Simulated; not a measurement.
# A MgS/LiCl heterostructure: alignment and tunnelling

Is the second crystal in MgS/LiCl a barrier for electrons, for holes, or both? The lead is MgS rock salt(001) and the layer set into it LiCl rock salt(001), on a common net of side 3.698 Å (+0.0 % and +1.6 % against typed lattice constants near PBE's). Layer spacings come from each crystal relaxed along the normal on that net, and the joins take the mean spacing. The first steps treat the bulk crystals alone. r2SCAN has lattice constants of its own, so the true strain differs.

Calculated with an electronic-structure code; r2SCAN DFT, plane waves, PAW files, in the first sound run; inputs show where later runs differ.

The structure was built from a prototype and need not be the compound's stable phase.

**1. The starting structure**

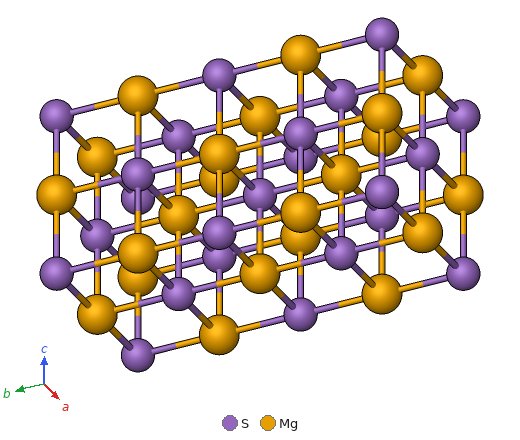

The cell as given, from a free direction (sulfur purple, magnesium orange). 1×2×1 cells are drawn. This picture shows the conventional cell, with its axes. Some periodic images of atoms are drawn too.

**2. Relaxing along the normal, strain 0, crystal MgS rock salt(001)**

The crystal is held to the common net and relaxed along the normal.

input.yaml reads:

```yaml
crystal:
  lattice:
    - [3.698, 0.0, 0.0]
    - [0.0, 3.698, 0.0]
    - [0.0, 0.0, 5.2301667724]
  atoms:
    - { symbol: S, position: [0.0, 0.0, 0.0] }
    - { symbol: Mg, position: [0.5, 0.5, 0.0] }
    - { symbol: S, position: [0.5, 0.5, 0.5] }
    - { symbol: Mg, position: [0.0, 0.0, 0.5] }
kpoints:
  mp_grid: { grid: [6, 6, 6] }
scf:
  occupations: { method: fixed }
  max_iter: 120
hamiltonian:
  xc: r2scan
output: {}
relax:
  f_tol: 0.01
  max_steps: 40
  cell: { fix: [a, b, angles] }
```

The run is started by

```console
dft run input.yaml --threads 4 --pin off --max-ram 10240MiB --backend cpu --events-out ev --progress --plain --runs-dir out
```

Numbers of over 12 decimals in the logs are rounded to 6 here.

The program printed:

```text
Engine: dft, aarch64-unknown-linux-gnu
Pseudopotentials: kind: paw
Pseudopotential: S, paw, valence charge 6, recommended cutoff 500 eV (meta_gga), S.paw
Pseudopotential: Mg, paw, valence charge 10, recommended cutoff 500 eV (meta_gga), Mg.paw
Functional definition: r2SCAN
  parameter k0 = 0.174
  parameter k1 = 0.065
  parameter a1 = 4.9479
  exchange = r2scan_x(k0 = k0, k1 = k1, a1 = a1)
  correlation = r2scan_c
Crystal: 4 atoms, lattice volume = 71.524 Å³
Basis set: ecut = 500 eV, 1827 PW (Γ), exchange–correlation on 108×108×160 points (64 copies of the dense FFT grid, shifted against one another)
Bands: 20, of which v1, the nominal top of the filled ones, is band 16 counted from 1 (15 counted from 0)
Symmetry: 32 space group operations
Space group: I4/mmm (ITA 139), of the structure as read, at distance tolerance 4.2e-5 Å
k-points: 40 of 216
Non-local potential: S, projectors of the file, l = 0: 2, l = 1: 2, l = 2: 2
Non-local potential: Mg, projectors of the file, l = 0: 3, l = 1: 2, l = 2: 1
PAW form: soft (Blöchl's): semilocal exchange-correlation on the pseudo side does not see the compensation charge
PAW frozen core: S, regenerated for the run's functional (the file was generated under x = pbe(κ = 0.804, μ = 0.219515), c = pbe(β = 0.066725))
PAW frozen core: Mg, regenerated for the run's functional (the file was generated under x = pbe(κ = 0.804, μ = 0.219515), c = pbe(β = 0.066725))
PAW one-centre angular grid: S, 302 points (default); XC on 160 Gauss nodes
PAW one-centre angular grid: Mg, 302 points (default); XC on 224 Gauss nodes
Initial density: superposition of atomic densities (neutral atoms: chi_scale 0, normalization atom), corrected by the library's trained network
Initial wavefunctions: pseudopotential atomic-orbital guess
Functional: x = r2scan, c = r2scan; τ floored in thin density (d = 2e-4 eV/Å³)
SCF iter   1: F=—  HF=-5671.057816 eV  |F-HF|=—  |Δ(HF+E_count)|=         —  Δρ=6.86e-3  dr2=1.31e-2  dr2_τ=1.39e-2  ethr=1.77e-3  ⟨swp⟩=4.5  Hψ=3630  notcnv=0  defer=72
preconditioner: auto → none  [insulator: Δε(μ)=3.366 eV  Ē_g=10.945 eV  n_scr=14 (ndim 8)  ℏωp=17.6 eV  f_vac=0.000  ε∞_Penn≈3.6]
SCF iter   2: F=—  HF=-5671.146546 eV  |F-HF|=—  |Δ(HF+E_count)|=   8.87e-2  Δρ=2.97e-3  dr2=4.50e-3  dr2_τ=9.97e-5  ethr=4.08e-5  ⟨swp⟩=2.0  Hψ=1847  notcnv=0  defer=79
SCF iter   3: F=—  HF=-5671.147077 eV  |F-HF|=—  |Δ(HF+E_count)|=   5.32e-4  Δρ=8.87e-4  dr2=5.69e-4  dr2_τ=5.46e-5  ethr=1.41e-5  ⟨swp⟩=2.0  Hψ=1190  notcnv=0  defer=80
SCF iter   4: F=—  HF=-5671.146910 eV  |F-HF|=—  |Δ(HF+E_count)|=   1.67e-4  Δρ=1.57e-4  dr2=1.21e-5  dr2_τ=7.04e-7  ethr=1.78e-6  ⟨swp⟩=2.0  Hψ=1185  notcnv=0  defer=76
SCF iter   5: F=—  HF=-5671.146913 eV  |F-HF|=—  |Δ(HF+E_count)|=   3.21e-6  Δρ=1.55e-5  dr2=1.72e-7  dr2_τ=7.62e-9  ethr=3.78e-8  ⟨swp⟩=2.1  Hψ=1211  notcnv=0  defer=1
SCF iter   6: F=-5671.146913 eV  HF=-5671.146913 eV  |F-HF|=4.09e-9  |Δ(HF+E_count)|=   6.68e-8  Δρ=2.81e-6  dr2=4.88e-9  dr2_τ=1.66e-10  ethr=3.13e-10  ⟨swp⟩=4.0  Hψ=2560  notcnv=0
SCF 1 converged in 6 iterations: F = -5671.146913 eV  dr2 = 4.88e-9
  greatest PAW one-centre occupation: 1.000 electrons in one spin orbital (limit 2), on the Mg atom at site 3 (counted from 0), in its partial waves of l = 0
relax step   1: F+E_penalty+E_count = -5671.14691330 eV  Δ(F+E_penalty+E_count) = +0.000e0 eV  max|allowed force component| = 1.102e-28 eV/Å  Δτ_max = 0.0000 Å  P = -1.186 GPa  Ω = 71.524 Å³  fix = [a, b, alpha, beta, gamma]  reactions: a -1.174, b -1.174 GPa  (6 SCF iters, dr2 threshold 1.00e-7 eV, accepted)
Crystal: 4 atoms, lattice volume = 71.172 Å³
Initial density: handed on by an earlier stage of this run
Initial wavefunctions: those handed on with the density
iter 1 solved again at ethr=1.64e-7 eV; its pass at ethr=3.10e-3 eV (dr2=5.24e-5 eV) is discarded
SCF iter   1: F=—  HF=-5671.148597 eV  |F-HF|=—  |Δ(HF+E_count)|=         —  Δρ=3.09e-4  dr2=8.46e-5  dr2_τ=1.21e-4  ethr=1.64e-7  ⟨swp⟩=3.0  Hψ=4121  notcnv=0  defer=80
preconditioner: auto → none  [insulator: Δε(μ)=3.412 eV  Ē_g=10.967 eV  n_scr=14 (ndim 8)  ℏωp=17.6 eV  f_vac=0.000  ε∞_Penn≈3.6]
SCF iter   2: F=—  HF=-5671.148858 eV  |F-HF|=—  |Δ(HF+E_count)|=   2.61e-4  Δρ=1.44e-4  dr2=1.72e-5  dr2_τ=2.49e-7  ethr=1.64e-7  ⟨swp⟩=2.4  Hψ=1504  notcnv=0  defer=80
SCF iter   3: F=—  HF=-5671.148859 eV  |F-HF|=—  |Δ(HF+E_count)|=   1.48e-6  Δρ=3.73e-5  dr2=1.21e-6  dr2_τ=8.75e-8  ethr=5.37e-8  ⟨swp⟩=2.0  Hψ=1120  notcnv=0  defer=80
SCF iter   4: F=-5671.148859 eV  HF=-5671.148859 eV  |F-HF|=4.76e-8  |Δ(HF+E_count)|=   1.91e-7  Δρ=1.38e-5  dr2=7.08e-8  dr2_τ=1.84e-9  ethr=1.25e-9  ⟨swp⟩=4.3  Hψ=2583  notcnv=0
SCF 2 converged in 4 iterations: F = -5671.148859 eV  dr2 = 7.08e-8
relax step   2: F+E_penalty+E_count = -5671.14885921 eV  Δ(F+E_penalty+E_count) = -1.946e-3 eV  max|allowed force component| = 6.629e-29 eV/Å  Δτ_max = 0.0000 Å  P = -0.810 GPa  Ω = 71.172 Å³  energy of the carried Pulay correction = +6.235e-5 eV  fix = [a, b, alpha, beta, gamma]  reactions: a -0.964, b -0.964 GPa  (4 SCF iters, dr2 threshold 4.00e-7 eV, accepted)
Crystal: 4 atoms, lattice volume = 70.925 Å³
Basis set: ecut = 500 eV, 1811 PW (Γ), exchange–correlation on 108×108×160 points (64 copies of the dense FFT grid, shifted against one another)
iter 1 solved again at ethr=8.73e-8 eV; its pass at ethr=3.10e-3 eV (dr2=2.79e-5 eV) is discarded
SCF iter   1: F=—  HF=-5671.149144 eV  |F-HF|=—  |Δ(HF+E_count)|=         —  Δρ=2.23e-4  dr2=4.40e-5  dr2_τ=6.12e-5  ethr=8.73e-8  ⟨swp⟩=3.0  Hψ=4045  notcnv=0  defer=39
automatic band count: iteration 1 solves 19 bands in place of 20: the levels show a gap, and the empty bands left out lie too high to hold charge; the band table lists the bands solved (type scf.n_extra_bands for more)
preconditioner: auto → none  [insulator: Δε(μ)=3.403 eV  Ē_g=10.645 eV  n_scr=14 (ndim 8)  ℏωp=17.6 eV  f_vac=0.000  ε∞_Penn≈3.7]
SCF iter   2: F=—  HF=-5671.149273 eV  |F-HF|=—  |Δ(HF+E_count)|=   1.29e-4  Δρ=1.05e-4  dr2=8.99e-6  dr2_τ=1.34e-7  ethr=8.73e-8  ⟨swp⟩=2.5  Hψ=1470  notcnv=0  defer=40
SCF iter   3: F=—  HF=-5671.149274 eV  |F-HF|=—  |Δ(HF+E_count)|=   1.12e-6  Δρ=2.72e-5  dr2=6.33e-7  dr2_τ=4.60e-8  ethr=2.81e-8  ⟨swp⟩=2.0  Hψ=1080  notcnv=0  defer=40
SCF iter   4: F=-5671.149274 eV  HF=-5671.149274 eV  |F-HF|=2.55e-8  |Δ(HF+E_count)|=   9.75e-8  Δρ=1.02e-5  dr2=3.88e-8  dr2_τ=9.58e-10  ethr=1.25e-9  ⟨swp⟩=4.0  Hψ=2507  notcnv=0
SCF 3 converged in 4 iterations: F = -5671.149274 eV  dr2 = 3.88e-8
relax step   3: F+E_penalty+E_count = -5671.14927410 eV  Δ(F+E_penalty+E_count) = -4.149e-4 eV  max|allowed force component| = 1.049e-28 eV/Å  Δτ_max = 0.0000 Å  P = -0.534 GPa  Ω = 70.925 Å³  energy of the carried Pulay correction = +1.066e-4 eV  fix = [a, b, alpha, beta, gamma]  reactions: a -0.814, b -0.814 GPa  (4 SCF iters, dr2 threshold 4.00e-7 eV, accepted)
Initial wavefunctions: pseudopotential atomic-orbital guess (no wavefunctions were taken with the density)
iter 1 solved again at ethr=2.50e-8 eV; its pass at ethr=3.10e-3 eV (dr2=8.00e-6 eV) is discarded
SCF iter   1: F=—  HF=-5671.149172 eV  |F-HF|=—  |Δ(HF+E_count)|=         —  Δρ=1.33e-5  dr2=4.44e-8  dr2_τ=2.64e-8  ethr=2.50e-8  ⟨swp⟩=3.5  Hψ=5783  notcnv=0  defer=76
preconditioner: auto → none  [insulator: Δε(μ)=3.406 eV  Ē_g=10.985 eV  n_scr=14 (ndim 8)  ℏωp=17.6 eV  f_vac=0.000  ε∞_Penn≈3.6]
SCF iter   2: F=—  HF=-5671.149171 eV  |F-HF|=—  |Δ(HF+E_count)|=   2.67e-7  Δρ=6.35e-6  dr2=9.81e-9  dr2_τ=1.63e-9  ethr=1.39e-10  ⟨swp⟩=2.0  Hψ=1184  notcnv=0  defer=65
SCF iter   3: F=—  HF=-5671.149171 eV  |F-HF|=—  |Δ(HF+E_count)|=   1.70e-8  Δρ=1.06e-6  dr2=5.42e-10  dr2_τ=8.25e-11  ethr=3.07e-11  ⟨swp⟩=2.2  Hψ=1189  notcnv=0  defer=65
SCF iter   4: F=-5671.149171 eV  HF=-5671.149171 eV  |F-HF|=9.09e-12  |Δ(HF+E_count)|=  3.17e-10  Δρ=1.33e-7  dr2=9.33e-12  dr2_τ=6.66e-13  ethr=1.00e-12  ⟨swp⟩=3.5  Hψ=3382  notcnv=0
SCF 4 converged in 4 iterations: F = -5671.149171 eV  dr2 = 9.33e-12
relax step   4: F+E_penalty+E_count = -5671.14917135 eV  Δ(F+E_penalty+E_count) = +1.027e-4 eV  max|allowed force component| = 6.686e-29 eV/Å  Δτ_max = 0.0000 Å  P = -0.534 GPa  Ω = 70.925 Å³  fix = [a, b, alpha, beta, gamma]  reactions: a -0.814, b -0.814 GPa  stress off target by 2.64e-2 GPa on what of the cell is left free  SCF on the basis re-selected at this cell (its energy is not comparable with the rows above)  (4 SCF iters)
basis re-selected at this cell: Δ(F+E_penalty+E_count) = +1.027e-4 eV, ΔP = +0.000 GPa vs the last step (what re-selecting the basis moved, of the pressure what is left beyond the Pulay correction that the steps carried, after the strain that the cell walked since its last selection, with what the two solves' SCF thresholds leave and, on support functions, any second-order correction that the steps lacked; it is no m [...]
SCF converged after 4 iterations
Free energy (F): -5671.149171 eV
Harris-Foulkes:  -5671.149171 eV  (|F-HF|=9.09e-12)
Internal energy: -5671.149171 eV  (E = F + TS)
E sigma→0 (E₀):  -5671.149171 eV
Fermi energy:    6.092400 eV
--- Per-component energies (eV) ---
  E_band       = -701.237036
  E_kinetic    = 369.441052
  E_local      = -3341.277120  (includes V_loc(G=0)·N_el)
  E_nonlocal   = 247.142279
  E_hartree    = 1190.274890
  E_xc         = -241.285275
  E_vxc        = -272.292667  (∫ρ·V_xc dr)
  E_paw        = -1812.524454  (= ΣΔE_a)
  E_vpaw       = -98.774053  (= ΣTr[D̂ρ^β])
  E_aug_tail   = -0.000002  (compensation charges beyond the density's cutoff)
  E_vtau       = 13.973707  (kinetic-family band-sum trace: ∫τ·v_τ [+ j·A + Jᵃ·Aᵃ] dr)
  E_ewald      = -2082.648591
  E_core_change = -0.271950  (= ΣΔE_core)
  E_smearing   = -0.000000  (= −TS)
  E_closure    = 0.000000  (closes the sum)
  Σ components = -5671.149171   (vs F -5671.149171, Δ=0.00e0)
--- Forces (eV/Å), atoms counted from 1 ---
  atom   1  S      0.00000000    -0.00000000     0.00000000
  atom   2  Mg     0.00000000    -0.00000000     0.00000000
  atom   3  S      0.00000000    -0.00000000     0.00000000
  atom   4  Mg    -0.00000000    -0.00000000     0.00000000
  max |Σ_I F_I| component: 8.28e-29 eV/Å
--- Stress (GPa, compression-positive) ---
       -0.813707       0.000000       0.000000
        0.000000      -0.813707       0.000000
        0.000000       0.000000       0.026392
  P = ⅓ Tr σ = -0.5337 GPa (-5.337 kbar)
--- Relaxed structure (3 steps of the walk, 3 accepted, 1 SCFs on fresh bases) ---
  F+E_penalty+E_count = -5671.14917135 eV   max|allowed force component| = 6.686e-29 eV/Å   (the final SCF, on the basis selected at the relaxed cell)
  cell:  # Å, volume = 70.9248 Å³
    - [3.698, 0.0, 0.0]
    - [0.0, 3.698, 0.0]
    - [0.0, 0.0, 5.186377]
  atoms:
    - { symbol: S, position: [0, 0, 0] }
    - { symbol: Mg, position: [0.500000, 0.500000, 0] }
    - { symbol: S, position: [0.500000, 0.500000, 0.500000] }
    - { symbol: Mg, position: [0, 0, 0.500000] }
```

The job ended after 5.7 s (4 threads of Arm Neoverse V2, shared host; peak memory 0.5 GiB).

The steps of the relaxation:

```csv
step,energy less that of the first step (eV),largest force component (eV/Å),pressure (GPa),volume (Å³)
1,0.0000,0.0000,-1.19,71.52
2,-0.0019,0.0000,-0.81,71.17
3,-0.0024,0.0000,-0.53,70.92
4*,-0.0023,0.0000,-0.53,70.92
```

Relaxation steps marked * repeat the geometry before them on a plane-wave basis chosen anew for their cell, so energy and pressure can jump there.

The run keeps the 32 symmetry operations that it works with, so distortions that break them were not tested.

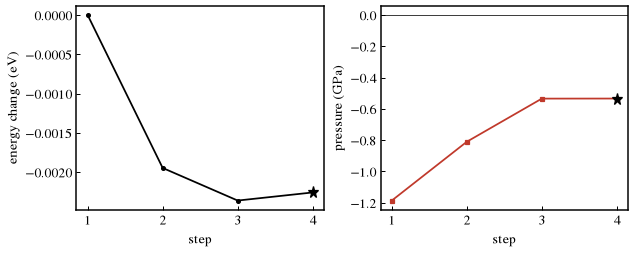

Energy and pressure along the relaxation. Stars mark steps on a basis chosen anew.

```csv
cell as run,before,after,change
a (Å),3.698,3.698,+0.0 %
b (Å),3.698,3.698,+0.0 %
c (Å),5.230,5.186,-0.8 %
volume (Å³/atom),17.88,17.73,-0.8 %
```

Final coordinates:

```xyz
4
Lattice="3.6980 0.0000 0.0000 0.0000 3.6980 0.0000 0.0000 0.0000 5.1864" Properties=species:S:1:pos:R:3 pbc="T T T"
S     0.0000    0.0000    0.0000
Mg    1.8490    1.8490    0.0000
S     1.8490    1.8490    2.5932
Mg    0.0000    0.0000    2.5932
```

This step gave:

```yaml
free_energy: -5671.1492 eV
fermi_energy: 6.092 eV
pressure: -0.5337 GPa
```

The cell shrank by 0.8 % in volume.

**3. Band edges, strain 0, crystal MgS rock salt(001)**

The band edges of this cell are searched, off the mesh as well.

input.yaml reads:

```yaml
crystal:
  lattice:
    - [3.698, 0.0, 0.0]
    - [0.0, 3.698, 0.0]
    - [0.0, 0.0, 5.1863766892]
  atoms:
    - { symbol: S, position: [0.0, 0.0, 0.0] }
    - { symbol: Mg, position: [0.5, 0.5, 0.0] }
    - { symbol: S, position: [0.5, 0.5, 0.5] }
    - { symbol: Mg, position: [0.0, 0.0, 0.5] }
kpoints:
  mp_grid: { grid: [8, 8, 6] }
  band_path: { path: [VBM, CBM], npoints: 24 }
scf:
  occupations: { method: fixed }
  max_iter: 120
hamiltonian:
  xc: r2scan
output:
  eigenvalues: true
checkpoint:
  write: MgS.run
  compress: false
  write_wavefunctions: false
```

The program printed:

```text
[...]
Crystal: 4 atoms, lattice volume = 70.925 Å³
Basis set: ecut = 500 eV, 1811 PW (Γ), exchange–correlation on 108×108×160 points (64 copies of the dense FFT grid, shifted against one another)
Bands: 20, of which v1, the nominal top of the filled ones, is band 16 counted from 1 (15 counted from 0)
Symmetry: 32 space group operations
[...]
k-points: 60 of 384
[...]
SCF iter   1: F=—  HF=-5671.059176 eV  |F-HF|=—  |Δ(HF+E_count)|=         —  Δρ=6.87e-3  dr2=1.29e-2  dr2_τ=1.43e-2  ethr=1.77e-3  ⟨swp⟩=4.6  Hψ=5449  notcnv=0  defer=104
[...]
SCF iter   6: F=-5671.150375 eV  HF=-5671.150375 eV  |F-HF|=5.11e-9  |Δ(HF+E_count)|=   6.38e-8  Δρ=3.07e-6  dr2=5.98e-9  dr2_τ=1.96e-10  ethr=3.13e-10  ⟨swp⟩=5.0  Hψ=4172  notcnv=0
SCF 1 converged in 6 iterations: F = -5671.150375 eV  dr2 = 5.98e-9
[...]
NSCF: frozen V_eff on 40 k-points
[...]
SCF converged after 6 iterations
Free energy (F): -5671.150375 eV
[...]
Internal energy: -5671.150375 eV  (E = F + TS)
E sigma→0 (E₀):  -5671.150375 eV
Fermi energy:    6.091835 eV
[...]
--- Band table (eV; the first three rows and the last of 60) ---
  k-point 0: bands = [... 12 lower, 4.3447, 6.0547, 6.0918, 6.0918, 9.4979, 10.6623, 10.9884, 14.5378]
  k-point 1: bands = [... 12 lower, 4.4345, 5.5726, 5.9330, 5.9330, 9.7956, 11.1335, 11.2237, 14.1310]
  k-point 2: bands = [... 12 lower, 4.6936, 4.6936, 5.5432, 5.5432, 10.6355, 11.5642, 12.2076, 13.1725]
  k-point 59: bands = [... 12 lower, 2.8451, 2.8451, 3.7161, 3.7161, 12.0207, 12.0207, 14.7071, 14.7071]
```

Elapsed: 4.8 s, on 4 threads; peak memory 0.47 GiB.

Reading the cycles: dr2 is the Hartree energy of the density residual (eV), the measure of convergence; HF is the Harris–Foulkes estimate of the energy, which meets the free energy F at convergence.

This step gave:

- free energy: -5671.1504 eV
- gap on the k-mesh: 3.406 eV
- gap on path: 3.406 eV, by band count; negative where bands overlap
- edge places on path: 0, 0 1/A along the path

Levels at VBM (eV): -4.24, -1.75, -1.75, -0.04, 0.00, 0.00, 3.41, 4.57, 4.90.

The searched edges give 3.41 eV, as on the mesh.

(Continued in part 2 of 5.)

[Logs are printed without paths, hosts, clocks, repeated set-up lines and the standing remarks that a program may print on its own settings, such as how far it seeks lower states.]

[Hosts, paths, dates, database ids (printed as entryN), source tags and the programs' standing remarks are cut or masked in the printed files.]
